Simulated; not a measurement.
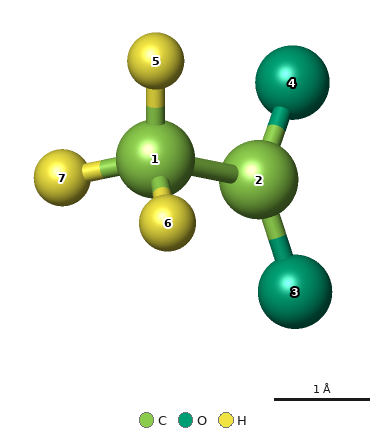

Starting structure of C2H3O2 (charge −1). Style: ball-and-stick. Shown from a free direction.

Computed with RKS PBE0-D4/def2-TZVPD.

Input file:
```yaml
crystal:
  periodic: [false, false, false]
  atoms:
    - {symbol: C, position_ang: [-0.330922, 0.543707, -0.162517]}
    - {symbol: C, position_ang: [0.477776, -0.726735, 0.207016]}
    - {symbol: O, position_ang: [0.854513, -0.795457, 1.396377]}
    - {symbol: O, position_ang: [0.642119, -1.552776, -0.715750]}
    - {symbol: H, position_ang: [-0.276312, 0.751403, -1.234251]}
    - {symbol: H, position_ang: [0.003021, 1.377753, 0.392447]}
    - {symbol: H, position_ang: [-1.382011, 0.372570, 0.097026]}
basis:
  gaussian: {orbitals: def2-TZVPD}
total_charge: -1
hamiltonian: {xc: pbe0, dispersion: d4}
relax: {f_tol: 0.005, max_steps: 200, constraints: [{distance: [0, 5]}]}
```

> Where does the constrained relaxation end?

The largest move after the best rigid fit is that of O3, 0.28 Å. Largest moves by element: O 0.28 Å, H 0.22 Å, C 0.02 Å. Among other motions, groups turn about C1–C2 by about 25°. Over 29 accepted moves (36 points after the start) the energy falls by 0.09 kJ/mol. The largest force component goes from 0.047 to 0.0038 eV/Å. The line search rejected the trial steps at points 5, 7, 9, 18, 23, 25, 32 of the run, counted from 0. The forces were under the threshold at step 6 (counted from 0), but the run went on from there.

Final geometry:

```xyz
7

C    -0.3365    0.5464   -0.1468
C     0.4751   -0.7252    0.2140
O     1.0919   -0.6915    1.3002
O     0.4117   -1.6518   -0.6220
H    -0.1164    0.8473   -1.1760
H    -0.1331    1.3404    0.5190
H    -1.4046    0.3048   -0.1080
```

The end point in the same view:

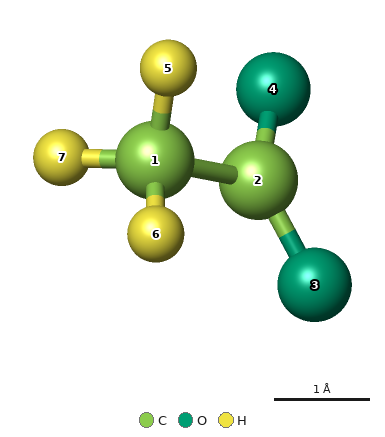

Cost: the run behind this (7 atoms in its input) took 1.8 min (wall time) on 2 threads (processor not recorded). The program was a development build.
